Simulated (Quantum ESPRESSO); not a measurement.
# SrTiO3 (cubic perovskite type): gap and tunnelling decay against the lattice constant, part 2 of 5

How does squeezing or stretching SrTiO3 (cubic perovskite type) change its quality as a tunnel barrier?

Quantum ESPRESSO 7.5; plane-wave DFT, PBE, GBRV ultrasoft pseudopotentials.

So far: The starting structure; SCF with pw.x, a = 3.704 Å.

### Step 3. Complex bands with pwcond.x, a = 3.704 Å

Level of this step: complex band structure by pwcond; plane-wave DFT, PBE, GBRV ultrasoft pseudopotentials (Quantum ESPRESSO).

ikind = 0 solves one period of the crystal for all kz, real and complex, at each energy and k across. ewind and epsproj trim the two-dimensional plane-wave basis; nz1 sets the subslabs.

Contents of a0.cbs.in:

```
&inputcond
  outdir = './out'
  prefixl = 'a0.scf'
  band_file = 'a0.cbs'
  ikind = 0
  ewind = 4.0
  epsproj = 1e-05
  nz1 = 7
  energy0 = 4.5
  denergy = -0.1
/
3
  0.00000000 0.00000000 1.00000000
  0.50000000 0.00000000 1.00000000
  0.50000000 0.50000000 1.00000000
56
```

Run with:

```bash
> OMP_NUM_THREADS=1 mpirun -n 4 pwcond.x -in a0.cbs.in > a0.cbs.out
```

The log of the run:

```text
[banner, memory and clock lines left out]
Program PWCOND v.7.5 starts

          URL

     ./out/a0.scf.save/

     IMPORTANT: XC functional enforced from input :
     Exchange-correlation= PBE
                           (   1   4   3   4   0   0   0)
     Any further DFT definition will be discarded
     Please, verify this is what you really want

     Check: negative core charge=   -0.000006

     negative rho (up, down):  6.750E-02 0.000E+00
     Reading collected, re-writing distributed wavefunctions

===== INPUT FILE containing the left lead =====

     GEOMETRY:

     lattice parameter (alat)  =       6.9995  a.u.
     the volume                =     342.9332 (a.u.)^3
     the cross section         =      48.9936 (a.u.)^2
     l of the unit cell        =       1.0000 (alat)
     number of atoms/cell      =            5
     number of atomic types    =            3

     crystal axes: (cart. coord. in units of alat)
               a(1) = (  1.0000  0.0000  0.0000 )
               a(2) = (  0.0000  1.0000  0.0000 )
               a(3) = (  0.0000  0.0000  1.0000 )

   Cartesian axes

     site n.     atom                  positions (alat units)
          1        Sr     tau(  1)=(  0.0000  0.0000  1.0000  )
          2        O      tau(  2)=(  0.5000  0.5000  1.0000  )
          3        Ti     tau(  3)=(  0.5000  0.5000  0.5000  )
          4        O      tau(  4)=(  0.5000  0.0000  0.5000  )
          5        O      tau(  5)=(  0.0000  0.5000  0.5000  )

     nr1s                      =           30
     nr2s                      =           30
     nr3s                      =           30
     nr1sx                     =           30
     nr2sx                     =           30
     nr3sx                     =           30
     nr1                       =           32
     nr2                       =           32
     nr3                       =           32
     nr1x                      =           32
     nr2x                      =           32
     nr3x                      =           32

 _______________________________
  Radii of nonlocal spheres:

     type       ibeta     ang. mom.          radius (alat units)
       Sr         1         0                    0.2432
       Sr         2         0                    0.2432
       Sr         3         1                    0.2432
       Sr         4         1                    0.2432
       Sr         5         2                    0.2432
       Sr         6         2                    0.2432
       O          1         0                    0.1790
       O          2         0                    0.1790
       O          3         1                    0.1790
       O          4         1                    0.1790
       O          5         2                    0.1790
       Ti         1         0                    0.2613
       Ti         2         0                    0.2613
       Ti         3         1                    0.2613
       Ti         4         1                    0.2613
       Ti         5         2                    0.2613
       Ti         6         2                    0.2613
----- General information -----

----- Complex band structure calculation -----

     nrx                       =           30
     nry                       =           30
     nz1                       =            7

     energy0               =         4.5E+00
     denergy               =        -1.0E-01
     nenergy               =         56
     ecut2d                =         4.0E+01
     ewind                 =         4.0E+00
     epsproj               =         1.0E-05

     number of k_|| points=    3
                       cryst. coord.
        k(    1) = (   0.0000000   0.0000000), wk =   0.3333333
        k(    2) = (   0.5000000   0.0000000), wk =   0.3333333
        k(    3) = (   0.5000000   0.5000000), wk =   0.3333333
----- Information about left lead -----

     nocros                   =           31
     noins                    =           44
     norb                     =          106
     norbf                    =          106
     nrz                      =           30

      iorb      type   ibeta   ang. mom.   m       position (alat)
        1        1       1        0        1   taunew(   1)=(  0.0000  0.0000  0.0000)
        2        1       2        0        1   taunew(   2)=(  0.0000  0.0000  0.0000)
        3        1       3        1        1   taunew(   3)=(  0.0000  0.0000  0.0000)
        4        1       3        1        2   taunew(   4)=(  0.0000  0.0000  0.0000)
        5        1       3        1        3   taunew(   5)=(  0.0000  0.0000  0.0000)
        6        1       4        1        1   taunew(   6)=(  0.0000  0.0000  0.0000)
        7        1       4        1        2   taunew(   7)=(  0.0000  0.0000  0.0000)
        8        1       4        1        3   taunew(   8)=(  0.0000  0.0000  0.0000)
        9        1       5        2        1   taunew(   9)=(  0.0000  0.0000  0.0000)
       10        1       5        2        2   taunew(  10)=(  0.0000  0.0000  0.0000)
       11        1       5        2        3   taunew(  11)=(  0.0000  0.0000  0.0000)
       12        1       5        2        4   taunew(  12)=(  0.0000  0.0000  0.0000)
       13        1       5        2        5   taunew(  13)=(  0.0000  0.0000  0.0000)
       14        1       6        2        1   taunew(  14)=(  0.0000  0.0000  0.0000)
       15        1       6        2        2   taunew(  15)=(  0.0000  0.0000  0.0000)
       16        1       6        2        3   taunew(  16)=(  0.0000  0.0000  0.0000)
       17        1       6        2        4   taunew(  17)=(  0.0000  0.0000  0.0000)
       18        1       6        2        5   taunew(  18)=(  0.0000  0.0000  0.0000)
       19        2       1        0        1   taunew(  19)=(  0.5000  0.5000  0.0000)
       20        2       2        0        1   taunew(  20)=(  0.5000  0.5000  0.0000)
       21        2       3        1        1   taunew(  21)=(  0.5000  0.5000  0.0000)
       22        2       3        1        2   taunew(  22)=(  0.5000  0.5000  0.0000)
       23        2       3        1        3   taunew(  23)=(  0.5000  0.5000  0.0000)
       24        2       4        1        1   taunew(  24)=(  0.5000  0.5000  0.0000)
       25        2       4        1        2   taunew(  25)=(  0.5000  0.5000  0.0000)
       26        2       4        1        3   taunew(  26)=(  0.5000  0.5000  0.0000)
       27        2       5        2        1   taunew(  27)=(  0.5000  0.5000  0.0000)
       28        2       5        2        2   taunew(  28)=(  0.5000  0.5000  0.0000)
       29        2       5        2        3   taunew(  29)=(  0.5000  0.5000  0.0000)
[...]
37        3       4        1        1   taunew(  37)=(  0.5000  0.5000  0.5000)
       38        3       4        1        2   taunew(  38)=(  0.5000  0.5000  0.5000)
       39        3       4        1        3   taunew(  39)=(  0.5000  0.5000  0.5000)
       40        3       5        2        1   taunew(  40)=(  0.5000  0.5000  0.5000)
       41        3       5        2        2   taunew(  41)=(  0.5000  0.5000  0.5000)
       42        3       5        2        3   taunew(  42)=(  0.5000  0.5000  0.5000)
       43        3       5        2        4   taunew(  43)=(  0.5000  0.5000  0.5000)
       44        3       5        2        5   taunew(  44)=(  0.5000  0.5000  0.5000)
       45        3       6        2        1   taunew(  45)=(  0.5000  0.5000  0.5000)
       46        3       6        2        2   taunew(  46)=(  0.5000  0.5000  0.5000)
       47        3       6        2        3   taunew(  47)=(  0.5000  0.5000  0.5000)
       48        3       6        2        4   taunew(  48)=(  0.5000  0.5000  0.5000)
       49        3       6        2        5   taunew(  49)=(  0.5000  0.5000  0.5000)
       50        2       1        0        1   taunew(  50)=(  0.5000  0.0000  0.5000)
       51        2       2        0        1   taunew(  51)=(  0.5000  0.0000  0.5000)
       52        2       3        1        1   taunew(  52)=(  0.5000  0.0000  0.5000)
       53        2       3        1        2   taunew(  53)=(  0.5000  0.0000  0.5000)
       54        2       3        1        3   taunew(  54)=(  0.5000  0.0000  0.5000)
       55        2       4        1        1   taunew(  55)=(  0.5000  0.0000  0.5000)
       56        2       4        1        2   taunew(  56)=(  0.5000  0.0000  0.5000)
       57        2       4        1        3   taunew(  57)=(  0.5000  0.0000  0.5000)
       58        2       5        2        1   taunew(  58)=(  0.5000  0.0000  0.5000)
       59        2       5        2        2   taunew(  59)=(  0.5000  0.0000  0.5000)
       60        2       5        2        3   taunew(  60)=(  0.5000  0.0000  0.5000)
       61        2       5        2        4   taunew(  61)=(  0.5000  0.0000  0.5000)
       62        2       5        2        5   taunew(  62)=(  0.5000  0.0000  0.5000)
       63        2       1        0        1   taunew(  63)=(  0.0000  0.5000  0.5000)
       64        2       2        0        1   taunew(  64)=(  0.0000  0.5000  0.5000)
       65        2       3        1        1   taunew(  65)=(  0.0000  0.5000  0.5000)
       66        2       3        1        2   taunew(  66)=(  0.0000  0.5000  0.5000)
       67        2       3        1        3   taunew(  67)=(  0.0000  0.5000  0.5000)
       68        2       4        1        1   taunew(  68)=(  0.0000  0.5000  0.5000)
       69        2       4        1        2   taunew(  69)=(  0.0000  0.5000  0.5000)
       70        2       4        1        3   taunew(  70)=(  0.0000  0.5000  0.5000)
       71        2       5        2        1   taunew(  71)=(  0.0000  0.5000  0.5000)
       72        2       5        2        2   taunew(  72)=(  0.0000  0.5000  0.5000)
       73        2       5        2        3   taunew(  73)=(  0.0000  0.5000  0.5000)
       74        2       5        2        4   taunew(  74)=(  0.0000  0.5000  0.5000)
       75        2       5        2        5   taunew(  75)=(  0.0000  0.5000  0.5000)
       76        1       1        0        1   taunew(  76)=(  0.0000  0.0000  1.0000)
       77        1       2        0        1   taunew(  77)=(  0.0000  0.0000  1.0000)
       78        1       3        1        1   taunew(  78)=(  0.0000  0.0000  1.0000)
       79        1       3        1        2   taunew(  79)=(  0.0000  0.0000  1.0000)
       80        1       3        1        3   taunew(  80)=(  0.0000  0.0000  1.0000)
       81        1       4        1        1   taunew(  81)=(  0.0000  0.0000  1.0000)
       82        1       4        1        2   taunew(  82)=(  0.0000  0.0000  1.0000)
       83        1       4        1        3   taunew(  83)=(  0.0000  0.0000  1.0000)
       84        1       5        2        1   taunew(  84)=(  0.0000  0.0000  1.0000)
       85        1       5        2        2   taunew(  85)=(  0.0000  0.0000  1.0000)
       86        1       5        2        3   taunew(  86)=(  0.0000  0.0000  1.0000)
       87        1       5        2        4   taunew(  87)=(  0.0000  0.0000  1.0000)
       88        1       5        2        5   taunew(  88)=(  0.0000  0.0000  1.0000)
       89        1       6        2        1   taunew(  89)=(  0.0000  0.0000  1.0000)
       90        1       6        2        2   taunew(  90)=(  0.0000  0.0000  1.0000)
       91        1       6        2        3   taunew(  91)=(  0.0000  0.0000  1.0000)
       92        1       6        2        4   taunew(  92)=(  0.0000  0.0000  1.0000)
       93        1       6        2        5   taunew(  93)=(  0.0000  0.0000  1.0000)
       94        2       1        0        1   taunew(  94)=(  0.5000  0.5000  1.0000)
       95        2       2        0        1   taunew(  95)=(  0.5000  0.5000  1.0000)
       96        2       3        1        1   taunew(  96)=(  0.5000  0.5000  1.0000)
       97        2       3        1        2   taunew(  97)=(  0.5000  0.5000  1.0000)
       98        2       3        1        3   taunew(  98)=(  0.5000  0.5000  1.0000)
       99        2       4        1        1   taunew(  99)=(  0.5000  0.5000  1.0000)
      100        2       4        1        2   taunew( 100)=(  0.5000  0.5000  1.0000)
      101        2       4        1        3   taunew( 101)=(  0.5000  0.5000  1.0000)
      102        2       5        2        1   taunew( 102)=(  0.5000  0.5000  1.0000)
      103        2       5        2        2   taunew( 103)=(  0.5000  0.5000  1.0000)
      104        2       5        2        3   taunew( 104)=(  0.5000  0.5000  1.0000)
      105        2       5        2        4   taunew( 105)=(  0.5000  0.5000  1.0000)
      106        2       5        2        5   taunew( 106)=(  0.5000  0.5000  1.0000)
 ngper, shell number =          149          24
 ngper, n2d =          149         122
---  E-Ef =    4.5000000  k =    0.0000000   0.0000000
---  ie =          1  ik =          1
 Nchannels of the left tip =            2
 Right moving states:
   k1(2pi/a)   k2(2pi/a)   E-Ef (eV)
   0.4053915  -0.0000000   4.5000000
   0.4053915  -0.0000000   4.5000000
 Left moving states:
   k1(2pi/a)   k2(2pi/a)   E-Ef (eV)
  -0.4053915   0.0000000   4.5000000
  -0.4053915   0.0000000   4.5000000

---  E-Ef =    4.4000000  k =    0.0000000   0.0000000
---  ie =          2  ik =          1
 Nchannels of the left tip =            2
 Right moving states:
   k1(2pi/a)   k2(2pi/a)   E-Ef (eV)
   0.3826499  -0.0000000   4.4000000
   0.3826499  -0.0000000   4.4000000
 Left moving states:
   k1(2pi/a)   k2(2pi/a)   E-Ef (eV)
  -0.3826499  -0.0000000   4.4000000
  -0.3826499  -0.0000000   4.4000000
[... further energies and points left out ...]
---  E-Ef =   -0.9000000  k =    0.5000000   0.5000000
---  ie =         55  ik =          3
 Nchannels of the left tip =            2
 Right moving states:
   k1(2pi/a)   k2(2pi/a)   E-Ef (eV)
   0.2293743  -0.0000000  -0.9000000
   0.2293743  -0.0000000  -0.9000000
 Left moving states:
   k1(2pi/a)   k2(2pi/a)   E-Ef (eV)
  -0.2293743  -0.0000000  -0.9000000
  -0.2293743  -0.0000000  -0.9000000

---  E-Ef =   -1.0000000  k =    0.5000000   0.5000000
---  ie =         56  ik =          3
 Nchannels of the left tip =            2
 Right moving states:
   k1(2pi/a)   k2(2pi/a)   E-Ef (eV)
   0.2100198  -0.0000000  -1.0000000
   0.2100198  -0.0000000  -1.0000000
 Left moving states:
   k1(2pi/a)   k2(2pi/a)   E-Ef (eV)
  -0.2100198  -0.0000000  -1.0000000
  -0.2100198  -0.0000000  -1.0000000

Note: The following floating-point exceptions are signalling: IEEE_UNDERFLOW_FLAG IEEE_DENORMAL
Note: The following floating-point exceptions are signalling: IEEE_UNDERFLOW_FLAG IEEE_DENORMAL
Note: The following floating-point exceptions are signalling: IEEE_UNDERFLOW_FLAG IEEE_DENORMAL
Note: The following floating-point exceptions are signalling: IEEE_UNDERFLOW_FLAG IEEE_DENORMAL
```

It took 2.6 min on 4 MPI ranks of Intel Xeon at 2.70GHz, shared host; peak memory 0.3 GiB; 11 min of CPU time.

Read from the output:

* peak of the smallest κ at the zone centre: 0.25 Å⁻¹
* energy of the peak at the zone centre: 1.1 eV
* peak of the smallest κ at (1/2, 0): 0.291 Å⁻¹

K across = (0, 0) in the cell's reciprocal vectors; values within 0.0025 1/Å of each other count once, columns are sorted by size at each energy, a dash where no further value was kept. Im kz of the slowest decaying states against energy, zero at the highest filled level of the SCF mesh:

```
energy (eV)  decay 1 (Å⁻¹)  decay 2 (Å⁻¹)  decay 3 (Å⁻¹)
    -1.0000          0.256          0.295           0.49
    -0.8000          0.301          0.339          0.451
    -0.5000          0.369          0.386          0.528
    -0.3000           0.41          0.425          0.539
     0.0000          0.114          0.199          0.436
     0.2000          0.156          0.241           0.45
     0.5000          0.198          0.262          0.465
     0.7000          0.219          0.264          0.473
     1.0000          0.243          0.256          0.481
     1.2000          0.244          0.256          0.483
     1.5000          0.215          0.271          0.485
     1.7000          0.186          0.278          0.484
     2.0000          0.116          0.287          0.417
     2.2000          0.291          0.477          0.584
     2.5000          0.277          0.294          0.468
     2.7000          0.294          0.461          0.464
     3.0000          0.293          0.447          0.556
     3.2000           0.29          0.436          0.541
     3.5000          0.284          0.417          0.514
     3.7000          0.277          0.402          0.492
     4.0000          0.264          0.375          0.456
     4.2000          0.252          0.354          0.429
     4.5000          0.229          0.315          0.384
```

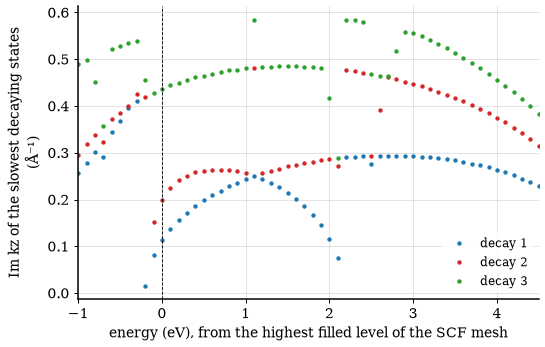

Im kz of the slowest decaying states against energy.

K across = (1/2, 0) in the cell's reciprocal vectors; values within 0.0025 1/Å of each other count once, columns are sorted by size at each energy, a dash where no further value was kept. Table of Im kz of the slowest decaying states by energy, zero at the highest filled level of the SCF mesh:

| energy (eV) | decay 1 (Å⁻¹) | decay 2 (Å⁻¹) | decay 3 (Å⁻¹) |
| --- | --- | --- | --- |
| -1.000 | 0.429 | 0.557 | 0.585 |
| -0.500 | 0.103 | 0.144 | 0.535 |
| 0.000 | 0.191 | 0.205 | 0.265 |
| 0.500 | 0.255 | 0.298 | 0.572 |
| 1.000 | 0.287 | 0.295 | 0.596 |
| 1.500 | 0.263 | 0.307 | 0.602 |
| 2.000 | 0.193 | 0.319 | 0.595 |
| 2.500 | 0.323 | 0.577 | 0.685 |
| 3.000 | 0.321 | 0.547 | 0.68 |
| 3.500 | 0.312 | 0.503 | 0.672 |
| 4.000 | 0.294 | 0.433 | 0.665 |
| 4.500 | 0.265 | 0.294 | 0.747 |

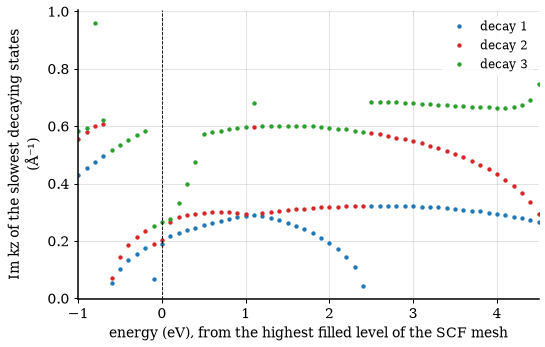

Im kz of the slowest decaying states, plotted against energy.

K across = (1/2, 1/2) in the cell's reciprocal vectors; values within 0.0025 1/Å of each other count once, columns are sorted by size at each energy, a dash where no further value was kept. Im kz of the slowest decaying states against energy, zero at the highest filled level of the SCF mesh:

```
energy (eV)  decay 1 (Å⁻¹)  decay 2 (Å⁻¹)  decay 3 (Å⁻¹)
     -1.000          0.181           0.65           1.01
     -0.500          0.243          0.682          0.778
      0.000          0.013          0.284          0.709
      0.500           0.29          0.313          0.733
      1.000          0.333           0.39          0.754
      1.500          0.348          0.455          0.773
      2.000          0.356          0.501          0.788
      2.500           0.36          0.533          0.802
      3.000          0.359          0.555          0.801
      3.500          0.354          0.569          0.681
      4.000          0.344          0.534          0.575
      4.500          0.303          0.328          0.577
```

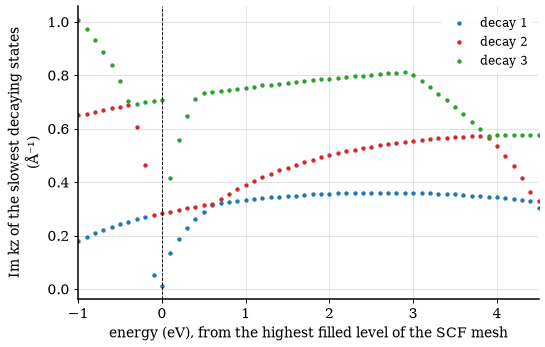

Im kz of the slowest decaying states, plotted against energy.

(Part 2 of 5 ends here.)

[Logs are printed without paths, hosts, clocks, repeated set-up lines and the standing remarks that a program may print on its own settings, such as how far it seeks lower states.]

[Hosts, paths, dates, database ids (printed as entryN), source tags and the programs' standing remarks are cut or masked in the printed files.]

[Maps of the electrostatic potential energy from the unnamed code leave out the sawtooth potential of an applied field or a dipole correction, so their vacuum need not be flat; planar profiles and work functions include it.]
